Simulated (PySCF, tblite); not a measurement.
# C₄H₁₄GaNSi₂: geometry, infrared bands and NMR shifts

Aim: predict the infrared bands and NMR shifts of C₄H₁₄GaNSi₂ (`C/C=C\[CH2][GaH][N]([SiH3])[SiH3]`).

The runs use tblite 0.8.0 and PySCF 2.14.0, with density-fitted response routines of our own; the level of theory stands in each step. All values are computed, except where a source is named. Atoms are numbered from 0 throughout.

## Step 1: The molecule as given

22 atoms, charge 0, multiplicity 1; geometry from: force field or distance geometry start.

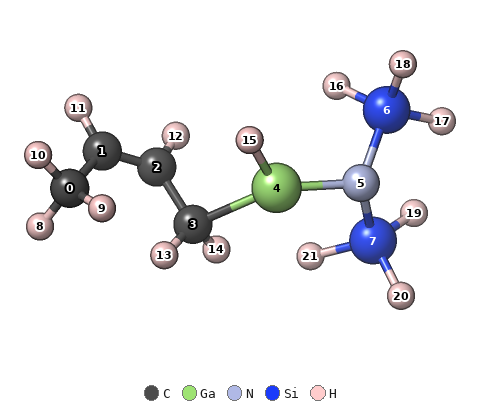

The starting geometry (carbon dark grey, gallium green, nitrogen light blue, silicon blue, hydrogen pink), atoms numbered; sticks join atoms by distance.

## Step 2: Optimising the geometry with GFN2-xTB

The job: settings as JSON, then the geometry in Å.

```
{"job": {"kind": "relax", "xc": "GFN2-xTB", "basis": "xTB"}, "charge": 0, "multiplicity": 1}
C      3.746200     0.208400     0.742400
C      2.949400    -0.491400    -0.324600
C      1.724700    -0.152000    -0.647500
C      0.971900     0.978300    -0.030000
Ga    -0.678300     0.045100     0.789500
N     -2.498200    -0.099600     0.636800
Si    -3.074600    -1.595800    -0.130600
Si    -2.961100     1.246700    -0.474300
H      4.289000     1.093900     0.314800
H      3.148800     0.513900     1.618100
H      4.502500    -0.521500     1.090000
H      3.442500    -1.343200    -0.823900
H      1.248200    -0.746900    -1.431600
H      1.637100     1.585800     0.619100
H      0.355800     1.574400    -0.707600
H      0.066100    -1.061100     1.707800
H     -2.110500    -1.958100    -1.163600
H     -4.358100    -1.315200    -0.822900
H     -3.249000    -2.696300     0.846600
H     -3.933600     0.739600    -1.446200
H     -3.505000     2.311500     0.390300
H     -1.724500     1.703000    -1.154200
```

Started as:

```sh
> OMP_NUM_THREADS=1 python probes_run.py task.json out
```

One launch serves the whole session: the jobs run in the order shown.

The log of the run:

```text
step      E/eV     max force
  0    -632.55722    2.146
  1    -632.75527    1.413
  2    -632.92129    0.814
  3    -632.99444    0.856
  4    -633.12818    0.789
  5    -633.18957    0.616
  6    -633.25524    0.375
  7    -633.28205    0.303
  8    -633.30131    0.352
  9    -633.32275    0.394
 10    -633.35197    0.502
 11    -633.38316    0.398
 12    -633.41277    0.372
 13    -633.43896    0.464
 14    -633.46517    0.516
 15    -633.49382    0.436
 16    -633.51561    0.331
 17    -633.52854    0.256
 18    -633.53974    0.225
 19    -633.55026    0.288
 20    -633.55805    0.201
 21    -633.56180    0.118
 22    -633.56373    0.094
 23    -633.56549    0.129
 24    -633.56744    0.127
 25    -633.56898    0.095
 26    -633.57004    0.074
 27    -633.57099    0.066
 28    -633.57211    0.092
 29    -633.57324    0.073
 30    -633.57417    0.069
 31    -633.57502    0.066
 32    -633.57611    0.103
 33    -633.57751    0.118
 34    -633.57892    0.085
 35    -633.58011    0.096
 36    -633.58117    0.083
 37    -633.58226    0.074
 38    -633.58335    0.089
 39    -633.58433    0.095
 40    -633.58537    0.096
 41    -633.58686    0.117
 42    -633.58899    0.139
 43    -633.59136    0.107
 44    -633.59332    0.102
 45    -633.59487    0.093
 46    -633.59634    0.112
 47    -633.59793    0.107
 48    -633.59946    0.095
 49    -633.60063    0.076
 50    -633.60157    0.086
 51    -633.60244    0.083
 52    -633.60330    0.052
 53    -633.60385    0.054
 54    -633.60446    0.068
 55    -633.60511    0.070
 56    -633.60574    0.051
 57    -633.60625    0.056
 58    -633.60672    0.059
 59    -633.60737    0.078
 60    -633.60828    0.080
 61    -633.60931    0.090
 62    -633.61026    0.066
 63    -633.61113    0.076
 64    -633.61215    0.078
 65    -633.61351    0.109
 66    -633.61514    0.143
 67    -633.61680    0.125
 68    -633.61835    0.140
 69    -633.61975    0.132
 70    -633.62162    0.083
 71    -633.62386    0.111
 72    -633.62515    0.083
 73    -633.62723    0.094
 74    -633.62964    0.107
 75    -633.63332    0.166
 76    -633.63764    0.194
 77    -633.64167    0.208
 78    -633.64519    0.175
 79    -633.64992    0.136
 80    -633.65613    0.187
 81    -633.65983    0.140
 82    -633.66581    0.150
 83    -633.67205    0.186
 84    -633.67821    0.210
 85    -633.68313    0.214
 86    -633.68571    0.210
 87    -633.69194    0.212
 88    -633.69676    0.151
 89    -633.70272    0.142
 90    -633.70945    0.164
 91    -633.71635    0.159
 92    -633.72106    0.132
 93    -633.72284    0.146
 94    -633.72522    0.102
 95    -633.72721    0.084
 96    -633.72967    0.085
 97    -633.73151    0.125
 98    -633.73350    0.138
 99    -633.73548    0.147
100    -633.73778    0.113
101    -633.73986    0.115
102    -633.74214    0.112
103    -633.74482    0.104
104    -633.74763    0.126
105    -633.74985    0.110
106    -633.75174    0.098
107    -633.75349    0.104
108    -633.75627    0.153
109    -633.76033    0.185
110    -633.76556    0.198
111    -633.77060    0.200
112    -633.77441    0.139
113    -633.77717    0.130
114    -633.77767    0.147
115    -633.78134    0.085
116    -633.78309    0.116
117    -633.78601    0.094
118    -633.78917    0.104
119    -633.79181    0.119
120    -633.79383    0.096
121    -633.79514    0.069
122    -633.79642    0.091
123    -633.79786    0.080
124    -633.79923    0.074
125    -633.80031    0.082
126    -633.80138    0.069
127    -633.80247    0.072
128    -633.80348    0.094
129    -633.80445    0.076
130    -633.80530    0.048
131    -633.80586    0.043
132    -633.80641    0.042
133    -633.80686    0.042
134    -633.80723    0.038
135    -633.80758    0.031
136    -633.80795    0.033
137    -633.80835    0.050
138    -633.80880    0.044
139    -633.80925    0.045
140    -633.80966    0.038
141    -633.81003    0.041
142    -633.81045    0.057
143    -633.81103    0.050
144    -633.81180    0.058
145    -633.81257    0.053
146    -633.81320    0.049
147    -633.81376    0.056
148    -633.81444    0.066
149    -633.81536    0.084
150    -633.81655    0.079
151    -633.81769    0.081
152    -633.81860    0.056
153    -633.81918    0.044
154    -633.81971    0.046
155    -633.82015    0.047
156    -633.82061    0.041
157    -633.82101    0.037
158    -633.82141    0.039
159    -633.82174    0.043
160    -633.82206    0.044
161    -633.82239    0.045
162    -633.82278    0.057
163    -633.82321    0.067
164    -633.82367    0.063
165    -633.82415    0.050
166    -633.82472    0.057
167    -633.82531    0.060
168    -633.82589    0.061
169    -633.82637    0.046
170    -633.82682    0.048
171    -633.82722    0.043
172    -633.82769    0.055
173    -633.82813    0.051
174    -633.82857    0.048
175    -633.82895    0.050
176    -633.82943    0.048
177    -633.82985    0.033
178    -633.83012    0.033
179    -633.83029    0.032
180    -633.83048    0.038
181    -633.83073    0.033
182    -633.83104    0.033
183    -633.83127    0.034
184    -633.83145    0.034
185    -633.83158    0.022
186    -633.83170    0.022
187    -633.83182    0.021
188    -633.83199    0.032
189    -633.83221    0.039
190    -633.83255    0.039
191    -633.83299    0.052
192    -633.83359    0.058
193    -633.83415    0.086
194    -633.83492    0.076
195    -633.83545    0.066
196    -633.83624    0.055
197    -633.83692    0.054
198    -633.83806    0.082
199    -633.83905    0.082
200    -633.83620    0.222
201    -633.84047    0.063
202    -633.84100    0.052
203    -633.84200    0.043
204    -633.84244    0.047
205    -633.84310    0.044
206    -633.84370    0.047
207    -633.84464    0.052
208    -633.84573    0.067
209    -633.84671    0.069
210    -633.84727    0.082
211    -633.84756    0.109
212    -633.84831    0.041
213    -633.84857    0.032
214    -633.84892    0.034
215    -633.84921    0.034
216    -633.84942    0.037
217    -633.84970    0.039
218    -633.85001    0.046
219    -633.85034    0.044
220    -633.85067    0.033
221    -633.85094    0.037
222    -633.85122    0.038
223    -633.85162    0.058
224    -633.85225    0.093
225    -633.85313    0.113
226    -633.85416    0.100
227    -633.85504    0.080
228    -633.85572    0.069
229    -633.85648    0.054
230    -633.85741    0.047
231    -633.85785    0.041
232    -633.85823    0.034
233    -633.85860    0.031
234    -633.85906    0.042
235    -633.85954    0.052
236    -633.85998    0.049
237    -633.86038    0.036
238    -633.86059    0.034
239    -633.86090    0.041
240    -633.86112    0.032
241    -633.86154    0.030
242    -633.86183    0.032
243    -633.86222    0.041
244    -633.86249    0.031
245    -633.86280    0.029
246    -633.86305    0.031
247    -633.86332    0.037
248    -633.86357    0.038
249    -633.86379    0.036
250    -633.86400    0.026
251    -633.86419    0.029
252    -633.86434    0.022
253    -633.86444    0.018
254    -633.86449    0.011
255    -633.86452    0.009
```

Step by step: (not every step is listed)

```csv
step,energy from step 0 (eV),largest force (eV/Å)
0,0.0000,2.1460
1,-0.1980,1.4130
2,-0.3641,0.8137
3,-0.4372,0.8561
4,-0.5710,0.7893
5,-0.6323,0.6159
6,-0.6980,0.3752
7,-0.7248,0.3027
8,-0.7441,0.3524
32,-1.0189,0.1033
56,-1.0485,0.0507
80,-1.0989,0.1868
104,-1.1904,0.1261
128,-1.2463,0.0936
152,-1.2614,0.0564
176,-1.2722,0.0476
200,-1.2790,0.2223
224,-1.2950,0.0926
248,-1.3063,0.0378
250,-1.3068,0.0258
251,-1.3070,0.0289
252,-1.3071,0.0215
253,-1.3072,0.0179
254,-1.3073,0.0112
255,-1.3073,0.0086
```

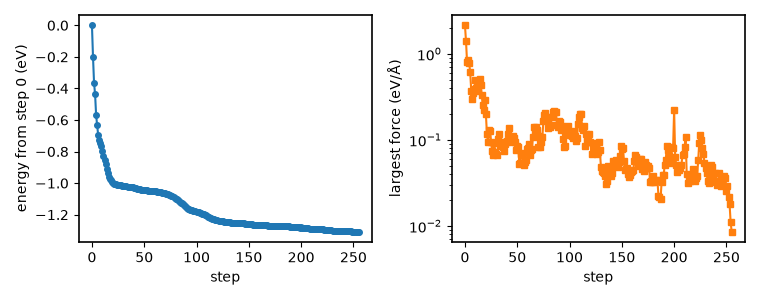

Energy and force, step by step.

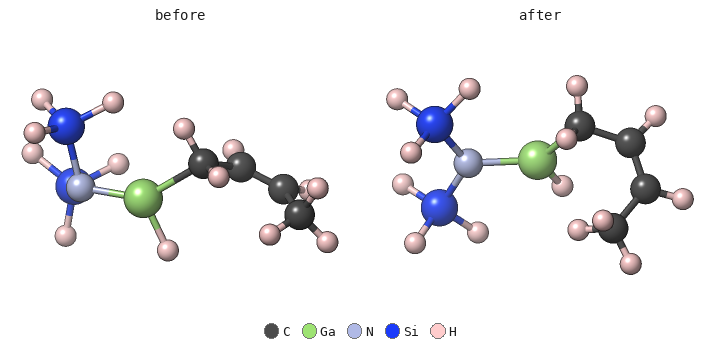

The geometry before (left) and after (right).

Close pairs (by a distance rule), those that changed most:

```
   bond  before (Å)  after (Å)  change (Å)
 N5–Si7       1.806      1.734      -0.072
 Ga4–N5       1.832      1.885      +0.053
 N5–Si6       1.778      1.737      -0.040
Ga4–H15       1.619      1.580      -0.039
  C0–H8       1.123      1.092      -0.031
 C1–H11       1.104      1.081      -0.023
  C1–C2       1.311      1.334      +0.023
 C0–H10       1.107      1.087      -0.020
```

The next job starts from the end point, and lists it.

## Step 3: Harmonic vibrations with GFN2-xTB

The job: settings as JSON, then the geometry in Å.

```
{"job": {"kind": "ir", "xc": "GFN2-xTB", "basis": "xTB"}, "charge": 0, "multiplicity": 1}
C      2.491632    -0.044737     1.350330
C      3.086046    -0.137965    -0.014949
C      2.488911     0.360762    -1.098455
C      1.164937     1.019722    -1.071434
Ga    -0.155760    -0.507664    -0.639962
N     -1.965887    -0.287572    -0.161015
Si    -2.787949    -1.587696     0.646437
Si    -2.757195     1.232131    -0.429216
H      2.434739     0.992229     1.687137
H      1.455311    -0.436294     1.343152
H      3.070589    -0.613391     2.073052
H      4.047239    -0.623882    -0.102209
H      2.967449     0.252563    -2.064022
H      1.077155     1.750500    -0.258827
H      0.942337     1.522234    -2.015247
H      0.310881    -2.015052    -0.722875
H     -4.026795    -1.900082    -0.075062
H     -3.105683    -1.177613     2.023344
H     -1.865335    -2.735108     0.659316
H     -4.011827     1.006906    -1.156174
H     -3.037718     1.891459     0.854380
H     -1.833487     2.057935    -1.229335
```

The log of the run:

```text
mode    cm-1     km/mol
  1      13.9      0.33
  2      22.0      0.05
  3      42.7      2.09
  4      61.2      0.92
  5      81.0      0.02
  6     102.5      0.84
  7     134.2      2.41
  8     149.7      1.75
  9     162.9      1.77
 10     168.3      5.17
 11     181.0      4.17
 12     277.5      2.63
 13     340.5     11.49
 14     363.3     65.13
 15     399.4     18.17
 16     496.1     43.67
 17     549.7     50.98
 18     552.8      4.46
 19     569.7     26.30
 20     574.2     16.31
 21     590.6    145.83
 22     594.6    108.29
 23     668.7     25.65
 24     732.2     41.14
 25     751.6     13.44
 26     767.1    301.24
 27     770.4     40.10
 28     782.6    165.09
 29     795.1    426.84
 30     796.6    279.84
 31     827.3    756.44
 32     892.3      1.04
 33     959.5      1.64
 34     988.3    409.49
 35    1023.0      3.00
 36    1035.6     64.80
 37    1039.1      2.08
 38    1065.1     11.18
 39    1129.5     12.65
 40    1240.0      1.45
 41    1340.3     14.62
 42    1393.7      3.56
 43    1430.7      2.95
 44    1451.9      1.28
 45    1470.6      3.18
 46    1543.3    436.53
 47    1664.8      4.80
 48    2128.5    285.12
 49    2152.4    257.61
 50    2164.4     76.01
 51    2183.2    643.24
 52    2197.2     13.07
 53    2212.7    655.56
 54    2773.0    101.95
 55    2885.3     21.26
 56    2945.1     21.52
 57    2973.0     16.87
 58    3040.2     29.83
 59    3045.3     21.37
 60    3074.5     54.34
```

The strongest bands and the atoms that carry them (share of the mass-weighted mode):

```csv
cm⁻¹,km/mol,atoms
767,301.2,"H21 39 %, H16 17 %, H18 15 %, H19 12 %"
795,426.8,"H17 26 %, H16 25 %, N5 14 %, H18 13 %"
827,756.4,"N5 21 %, H21 14 %, Si7 12 %, Si6 12 %"
988,409.5,"N5 77 %, Si7 11 %"
1543,436.5,H15 97 %
2128,285.1,H21 95 %
2183,643.2,"H20 71 %, H17 22 %"
2213,655.6,"H16 51 %, H19 45 %"
```

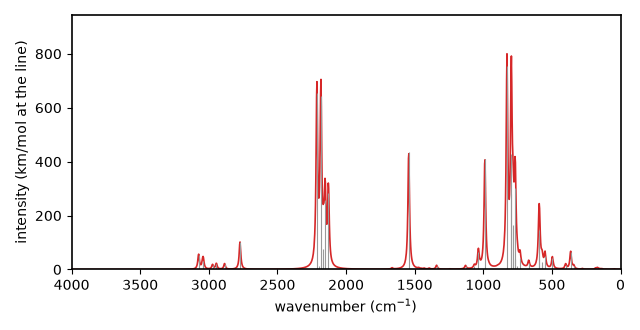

The infrared spectrum from these modes, unscaled. Lines are broadened to a width of 14 cm⁻¹ (Lorentzian).

## Step 4: NMR shieldings: PBE0/pcSseg-1

Settings changed since step 3:

```diff
@@ -1,2 +1,2 @@
-{"job": {"kind": "ir", "xc": "GFN2-xTB", "basis": "xTB"}, "charge": 0, "multiplicity": 1}
+{"job": {"kind": "nmr", "xc": "PBE0", "basis": "pcSseg-1"}, "charge": 0, "multiplicity": 1}
 C      2.491632    -0.044737     1.350330
```

Level: GIAO PBE0/pcSseg-1 NMR shielding, non-relativistic, gas phase.

The log of the run:

```text
coarse grid: 80688 points
cycle   1  E = -2718.2981862406  dE = -7.146e-02  |g| = 1.117e+00  |ddm| = 4.316e+00
cycle   2  E = -2718.0946309845  dE =  2.036e-01  |g| = 1.506e+00  |ddm| = 1.644e+00
cycle   3  E = -2718.4325833197  dE = -3.380e-01  |g| = 2.567e-01  |ddm| = 1.166e+00
cycle   4  E = -2718.4466042527  dE = -1.402e-02  |g| = 8.407e-02  |ddm| = 2.638e-01
cycle   5  E = -2718.4478433109  dE = -1.239e-03  |g| = 1.463e-02  |ddm| = 7.619e-02
cycle   6  E = -2718.4478885334  dE = -4.522e-05  |g| = 3.272e-03  |ddm| = 1.745e-02
cycle   7  E = -2718.4478908179  dE = -2.285e-06  |g| = 1.521e-03  |ddm| = 4.169e-03
final grid: 168176 points
cycle   8  E = -2718.4478723148  dE =  1.052e-06  |g| = 2.561e-03  |ddm| = 4.098e-03
cycle   9  E = -2718.4478685202  dE =  3.795e-06  |g| = 4.572e-03  |ddm| = 6.122e-03
cycle  10  E = -2718.4478740484  dE = -5.528e-06  |g| = 2.334e-04  |ddm| = 3.902e-03
cycle  11  E = -2718.4478740611  dE = -1.272e-08  |g| = 2.029e-05  |ddm| = 2.012e-04
cycle  12  E = -2718.4478740612  dE = -9.368e-11  |g| = 9.362e-06  |ddm| = 2.924e-05
converged SCF energy = -2718.4478740612

GIAO shielding tensors (ppm)
atom      isotropic    diamagn.    paramagn.     s11        s22        s33       span
  0 C      167.042     252.553     -85.511    150.387    172.238    178.503     28.116
  1 C       58.806     256.434    -197.628    -57.229     73.394    160.253    217.483
  2 C       47.719     256.404    -208.685    -72.179     56.377    158.960    231.138
  3 C      161.345     255.361     -94.016    141.778    162.158    180.098     38.320
  4 Ga    1261.796    2643.280   -1381.484   1132.681   1239.591   1413.115    280.434
  5 N      195.795     336.063    -140.269     70.965    235.344    281.076    210.111
  6 Si     398.482     880.155    -481.674    359.217    362.528    473.700    114.483
  7 Si     400.286     880.905    -480.619    358.404    369.384    473.070    114.665
  8 H       29.914      31.326      -1.411     26.177     27.358     36.208     10.031
  9 H       30.875      35.198      -4.324     25.598     31.076     35.951     10.353
 10 H       29.645      29.649      -0.004     25.426     27.428     36.081     10.655
 11 H       25.705      29.480      -3.775     23.029     25.736     28.348      5.319
 12 H       25.247      30.209      -4.962     22.515     26.156     27.070      4.555
 13 H       29.829      34.221      -4.392     25.637     28.709     35.141      9.504
 14 H       29.472      32.356      -2.883     24.473     28.432     35.513     11.040
 15 H       25.985      31.034      -5.049     20.374     22.037     35.543     15.169
 16 H       26.720      28.538      -1.818     23.064     24.461     32.635      9.571
 17 H       26.749      29.311      -2.562     23.168     24.584     32.495      9.327
 18 H       26.548      29.663      -3.115     22.574     26.326     30.744      8.170
 19 H       26.740      28.992      -2.252     23.275     24.456     32.489      9.215
 20 H       26.631      29.889      -3.258     23.291     24.220     32.382      9.091
 21 H       26.628      30.991      -4.362     21.897     27.490     30.498      8.601
```

Run time: 64 s. Hardware: 1 thread of Arm Neoverse V1, shared host; peak memory 1.1 GiB.

Shifts follow as δ = σ(reference) − σ, with reference shieldings (ppm) from runs at the same level and on the same kind of geometry: 1H TMS 31.72, 13C TMS 186.9, 29Si TMS 349.2, 15N NH3 267.7. The references are single molecules in the gas phase, so shifts against H2O, NH3, PH3, H3PO4 or CFCl3 are not on the usual liquid scales and can be off by tens of ppm. Atoms listed in one row are averaged.

| atoms | environment | σ (ppm) | δ (ppm) |
| --- | --- | --- | --- |
| C2 | alkene CH | 47.7 | 139.2 |
| C1 | alkene CH | 58.8 | 128.1 |
| C3 | allylic sp3 CH2 bonded to Ga | 161.3 | 25.6 |
| C0 | allylic methyl carbon | 167.0 | 19.9 |
| H12 | hydrogen on an alkene CH | 25.25 | 6.47 |
| H11 | hydrogen on an alkene CH | 25.70 | 6.01 |
| H15 | hydrogen on a Ga bonded to C, N | 25.98 | 5.73 |
| H16, H17, H18, H19, H20, H21 | hydrogen on a silicon bonded to N | 26.67 | 5.05 |
| H13, H14 | hydrogen on an allylic sp3 CH2 bonded to Ga | 29.65 | 2.07 |
| H8, H9, H10 | hydrogen on an allylic methyl carbon | 30.14 | 1.57 |
| Ga4 | Ga bonded to C, N, H | 1262 | – |
| N5 | nitrogen bonded to Ga, 2 Si | 195.8 | 71.9 |
| Si6, Si7 | silicon bonded to N, 3 H | 399.4 | -50.2 |

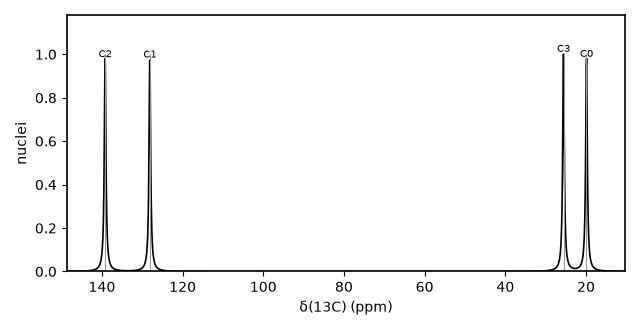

13C lines at the computed shifts, without couplings. Lines are broadened to a width of 0.48 ppm (Lorentzian).

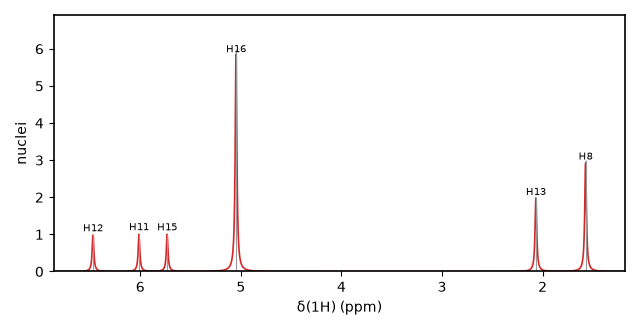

1H lines at the computed shifts, without couplings. Lines are broadened to a width of 0.02 ppm (Lorentzian).

The run also stored atomic charges by several schemes (e):

```csv
atoms,Mulliken,IAO,Hirshfeld,ESP fit
C0,-0.25,-0.41,-0.11,-0.37
C1,-0.22,-0.17,-0.06,-0.02
C2,-0.15,-0.14,-0.06,-0.44
C3,-0.52,-0.52,-0.17,-0.08
Ga4,0.73,0.64,0.46,0.65
N5,-1.15,-0.98,-0.38,-0.64
"Si6, Si7",0.64,0.74,0.32,0.52
```

Mulliken charges:

C0 -0.25; C1 -0.22; C2 -0.15; C3 -0.52; Ga4 0.73; N5 -1.15; Si6 0.64; Si7 0.64; H8 0.14; H9 0.14; H10 0.13; H11 0.10; H12 0.10; H13 0.16; H14 0.15; H15 -0.03; H16 -0.10; H17 -0.10; H18 -0.10; H19 -0.09; H20 -0.10; H21 -0.12

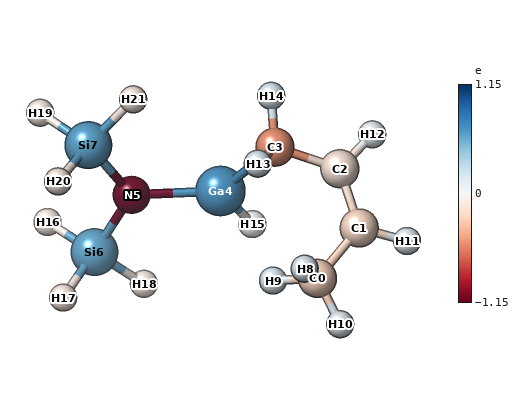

Mulliken charges, as colours on the atoms.

Mayer bond orders: C0–C1 1.07, C1–C2 1.90, C2–C3 1.06, C3–Ga4 0.83, Ga4–N5 0.77, N5–Si6 0.92, N5–Si7 0.93.

## Step 5: Summary of results

| quantity | value |
| --- | --- |
| strongest single infrared mode (GFN2-xTB) | 827 cm⁻¹, 756 km/mol |
| zero-point energy (GFN2-xTB) | 95.4 kcal/mol |
| 13C shifts against TMS (PBE0/pcSseg-1) | 139.2, 128.1, 25.6, 19.9 ppm |
| 1H shifts against TMS (PBE0/pcSseg-1, means over atoms taken as alike) | 6.47, 6.01, 5.73, 5.05, 2.07, 1.57 ppm |
| 15N shifts against NH3 (PBE0/pcSseg-1) | 71.9 ppm |
| 29Si shifts against TMS (PBE0/pcSseg-1, means over atoms taken as alike) | -50.2 ppm |
| shieldings of Ga (PBE0/pcSseg-1) | Ga4 1261.8 ppm |

The optimisation took 255 steps and gained 1.307 eV; among the close pairs (by a distance rule), N5–Si7 changed most, from 1.806 to 1.734 Å. No mode is imaginary among the 60: a minimum at this level. The strongest single mode, at 827 cm⁻¹, has its largest shares on N5, H21, Si7 and Si6 (the list is cut at 4 atoms). GFN2-xTB is a fitted tight-binding method: band positions and strengths are rough. Its intensities can rank the bands wrongly. At PBE0/pcSseg-1: Shielding is most anisotropic at Ga4 (span 280 ppm, paramagnetic term -1381 ppm). Spin-orbit coupling is left out, which matters for shieldings and couplings at and beside the heavy atoms.
